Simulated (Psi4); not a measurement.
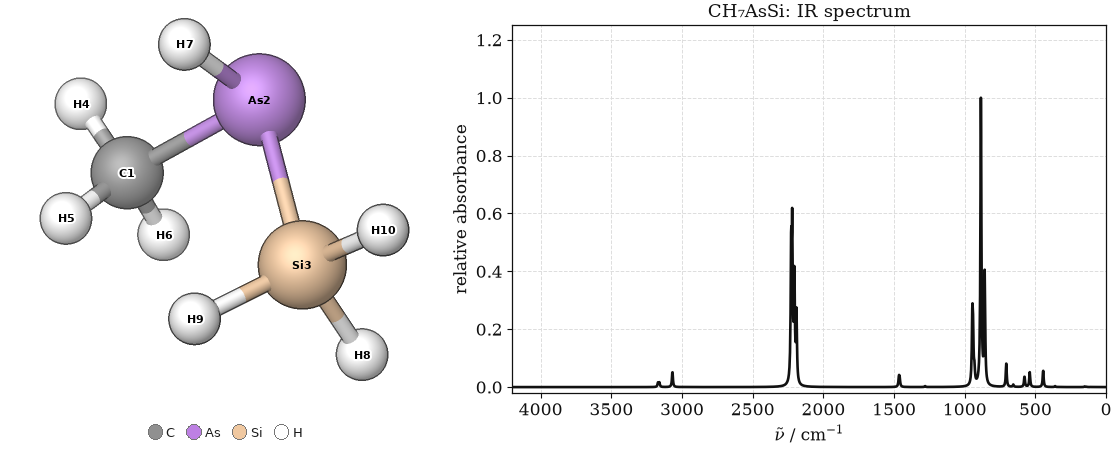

Infrared spectrum of CH₇AsSi, SMILES C[AsH][SiH3]. Unscaled harmonic wavenumbers and double-harmonic intensities, PBE0/def2-TZVP (dispersion D4) with Psi4 1.11, at a geometry relaxed at this level, isolated molecule. Lorentzian lines of 8 cm⁻¹ full width. Close modes add up in the curve.

Which is the highest mode?

Answer. 3170.3 cm⁻¹ (3.2 km/mol).

List the modes.

Answer.
```csv
cm⁻¹,km/mol
108.4,0.1
138.3,0.3
151.6,0.5
361.2,0.7
445.7,12.8
540.5,11.3
577.8,8.2
656.6,1.8
706.7,17.9
859.0,86.5
886.0,221.6
931.8,10.5
941.8,35.5
946.8,47.7
1280.8,0.7
1460.9,6.0
1465.9,6.8
2190.7,52.9
2205.6,79.9
2220.5,112.3
2228.2,98.6
3068.3,12.0
3160.5,3.3
3170.3,3.2
```
